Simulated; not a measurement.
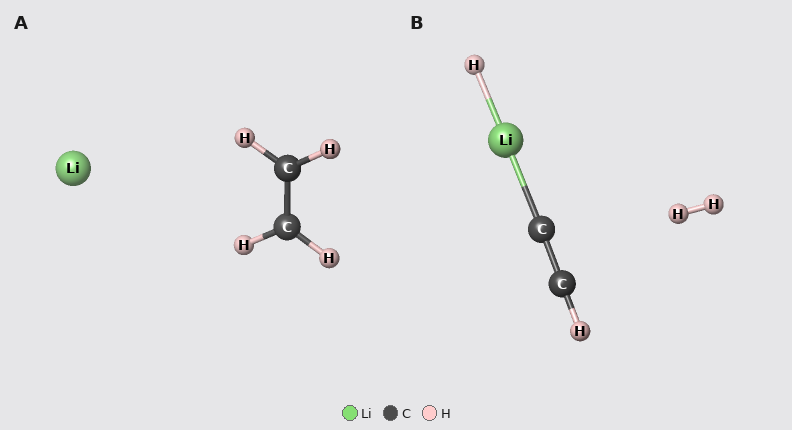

2 stationary structures of one formula. Charge −1, singlet. Geometries: PBE0-D4/def2-TZVPD. Electronic energies: RHF-CCSD(T) (frozen core)/def2-TZVPPD, without zero-point energy. No frequency run is at hand to confirm each as a minimum. Each is one conformer, not always the lowest.

### Which structure is the most stable?

A is lowest; B lies 0.847 eV above it (Cs).

Give E(B) − E(A) in eV at these levels too: PBE-D4/def2-TZVPPD; ωB97M-V/def2-TZVPPD; PBE0-D4/def2-TZVPD; RHF-CCSD(T) (frozen core)/def2-TZVPPD; B3LYP-D4/def2-TZVPPD; r2SCAN-D4/def2-TZVPPD; PBE0-D4/def2-TZVPPD.

| level | E(B) − E(A) (eV) |
| --- | --- |
| PBE-D4/def2-TZVPPD | +0.968 |
| ωB97M-V/def2-TZVPPD | +0.465 |
| PBE0-D4/def2-TZVPD | +1.137 |
| RHF-CCSD(T) (frozen core)/def2-TZVPPD | +0.847 |
| B3LYP-D4/def2-TZVPPD | +0.681 |
| r2SCAN-D4/def2-TZVPPD | +0.846 |
| PBE0-D4/def2-TZVPPD | +1.142 |

Timing: 14 timed runs behind this (inputs of 7 atoms) needed 1.6 s to 1.9 min of wall time each (median 4.3 s), on 2 threads of Arm Neoverse V1. The hosts were shared, so the times are rough. The program was a development build.
